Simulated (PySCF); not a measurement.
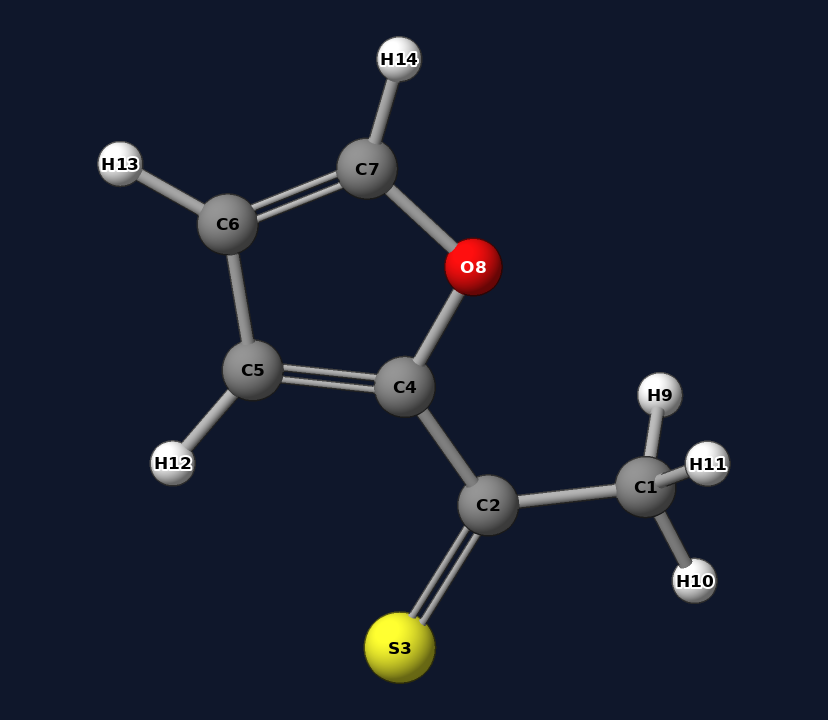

The questions are on isotropic NMR shieldings of the H atoms. Geometry: a frame of a GFN2-xTB molecular-dynamics simulation, not a minimum. Method: GIAO PBE0/pcSseg-1 NMR shielding, non-relativistic, gas phase (PySCF 2.14.0).

List the isotropic NMR shieldings of the H atoms.

```json
{"atom": "H9", "σ (ppm)": "28.29"}
{"atom": "H10", "σ (ppm)": "28.17"}
{"atom": "H11", "σ (ppm)": "27.97"}
{"atom": "H12", "σ (ppm)": "22.39"}
{"atom": "H13", "σ (ppm)": "24.13"}
{"atom": "H14", "σ (ppm)": "23.77"}
```

Time and hardware: the PBE0/pcSseg-1 NMR shielding run behind this (14 atoms in its input) took 58 s of wall time on one thread (processor not recorded).
